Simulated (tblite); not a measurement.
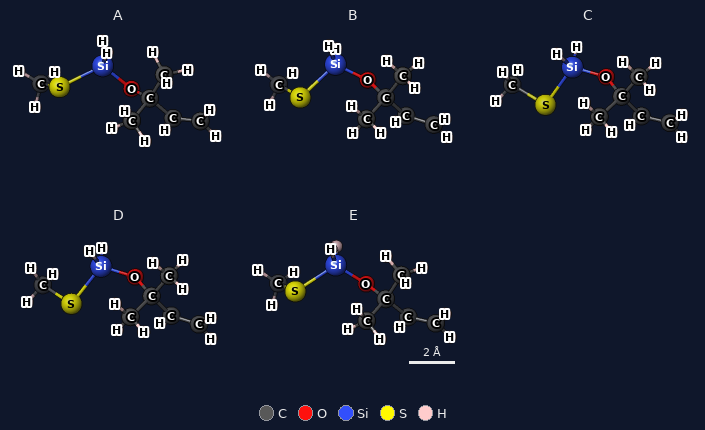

5 geometries from one relaxation of C$_{6}$H$_{14}$OSSi, in shuffled order. The picture is a ball-and-stick view, seen at a tilt.

Theory: tblite 0.8.0, GFN2-xTB geometry optimisation, gas phase. 

> Put them in the order of the run, from the start to the converged end.

A, E, B, D, C. They are steps 0, 18, 42, 73, 144, at +116.1 kJ/mol, +27.2 kJ/mol, +8.47 kJ/mol, +2.70 kJ/mol relative to the last. The largest move after the best rigid fit is that of the S atom, 1.42 Å. Largest moves by element: S 1.42 Å, H 1.09 Å, O 0.65 Å, Si 0.42 Å, C 0.40 Å. Among the contacts that change: O–Si 1.689 → 1.597 Å, C–H 1.146 → 1.087 Å, C–O 1.357 → 1.416 Å, H–Si 1.496 → 1.452 Å. Among the angles between lasting bonds that change: C–O–Si 117.2° → 136.9°, Si–S–C 114.8° → 99.2°, C–C–O 116.9° → 107.0°. Groups turn about S–Si by about 80°, C–S by about 60°, C–O by about 55°. After 144 geometry steps the energy has fallen by 116.1 kJ/mol.

Timing: the GFN2-xTB geometry optimisation behind this (23 atoms in its input) took 2.5 s of wall time on one thread of Arm Neoverse N1, with a peak memory of 0.18 GiB. The host was shared with other jobs.
